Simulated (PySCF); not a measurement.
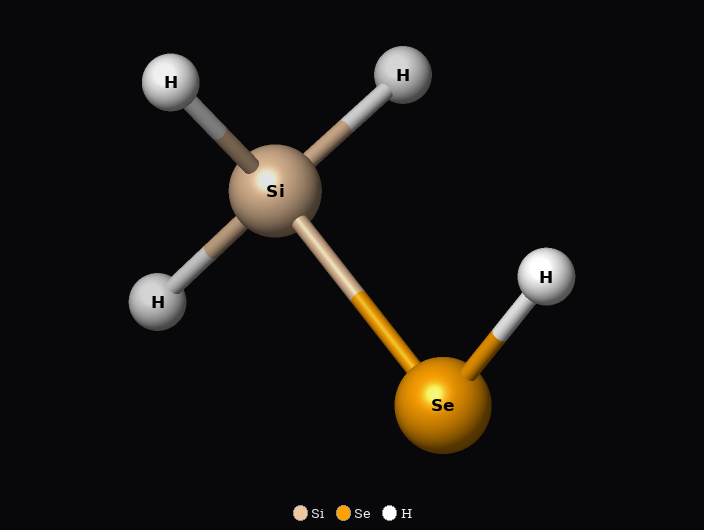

Every bond is drawn as one stick, whatever its order.

Computed geometry: GFN2-xTB optimisation. No frequency run is at hand to confirm it as a minimum.

**What is the molecular formula?**

H₄SeSi, 6 atoms: 4 hydrogen, 1 selenium and 1 silicon.

**Give a SMILES string for it.**

[SiH3][SeH]

More results for the same structure follow; atom numbers are the same in all pictures, views and colours differ.

Dipole moment

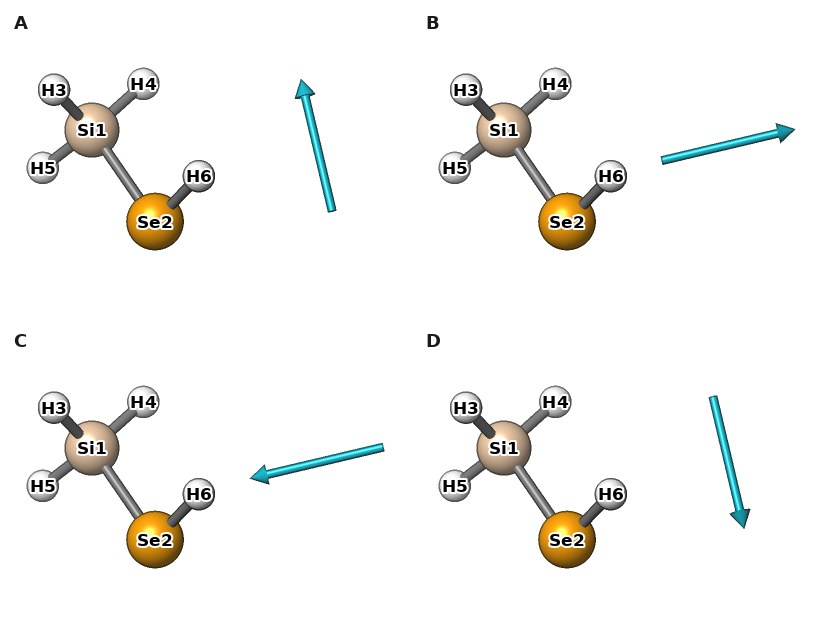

The same molecule four times, each with an arrow. No frequency run is at hand to confirm it as a minimum. Level of theory: PBE0/def2-SVPD, gas phase (PySCF 2.14.0).

**Which arrow points along the dipole moment, from the negative to the positive end?**

A. The dipole moment is 1.20 D; it points from the side of Se2 to the side of H3, H4 (the outermost atoms at the two ends).

Excitation

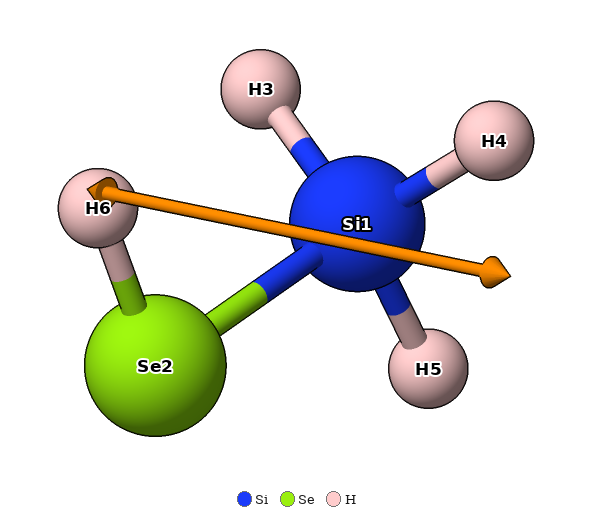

The double arrow shows the direction of the transition dipole to excited singlet state 1 (its length means nothing). No frequency run is at hand to confirm it as a minimum. Method: TDDFT PBE0/def2-SVPD, vertical, gas phase, core orbitals frozen in the response (PySCF 2.14.0).

**Where does the transition lie, and how strong is it?**

5.37 eV (231 nm), oscillator strength 0.031, mainly HOMO → LUMO (weight 0.99); transition dipole 1.23 D.

Polarisability

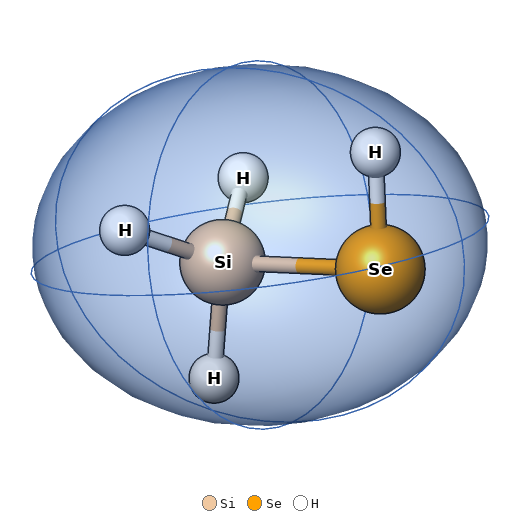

The ellipsoid shows the static dipole polarisability: its half-axes are proportional to the principal values. No frequency run is at hand to confirm it as a minimum. Method: PBE0/def2-SVPD (PySCF 2.14.0).

**Give the principal values, the mean and the anisotropy.**

Principal values 50.9, 51.8, 70.0 bohr³; mean 57.6 bohr³ (8.53 Å³); anisotropy 18.7 bohr³, so the longest axis is 1.37 times the shortest.

The geometry is semi-empirical. Around Se, Si such bond lengths and angles can be off by a tenth of an ångström or more and by several degrees, and values that hang on the shape move with them.

The TDDFT PBE0/def2-SVPD run behind this (6 atoms in its input) took 4 s on one thread (processor not recorded).
